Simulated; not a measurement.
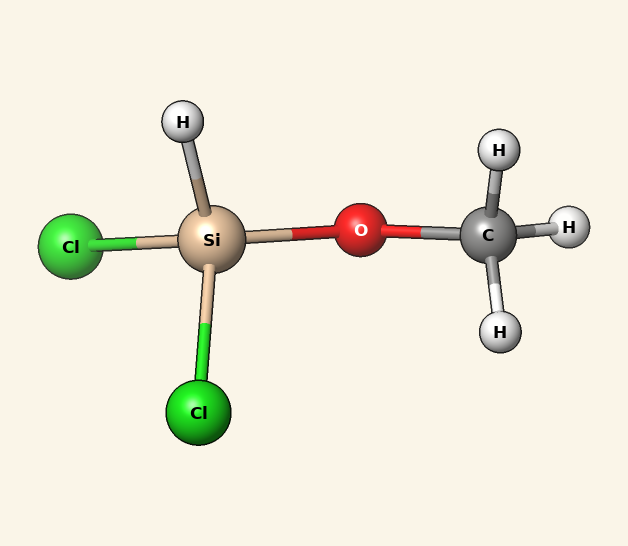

Rendered structure (ball-and-stick style).

The computed structure is the end point of a PBE0-D4/def2-TZVP optimisation.

> Count the atoms of each element.

CH4Cl2OSi, 9 atoms: 1 carbon, 4 hydrogen, 2 chlorine, 1 oxygen and 1 silicon.

> Count the bonded pairs by element.

3 C–H, 2 Cl–Si, 1 O–Si, 1 Si–H, 1 C–O. Sticks follow a distance rule.

> How many sets of symmetry-equivalent atoms are there?

9: 1 Si, 1 Cl, 1 Cl, 1 H, 1 O, 1 C, 1 H, 1 H, 1 H.

The PBE0-D4/def2-TZVP relaxation behind this (9 atoms in its input) needed 6.5 s (wall time) on 8 threads of Intel Xeon 6975P-C. The host was shared with other jobs. The program was a development build.
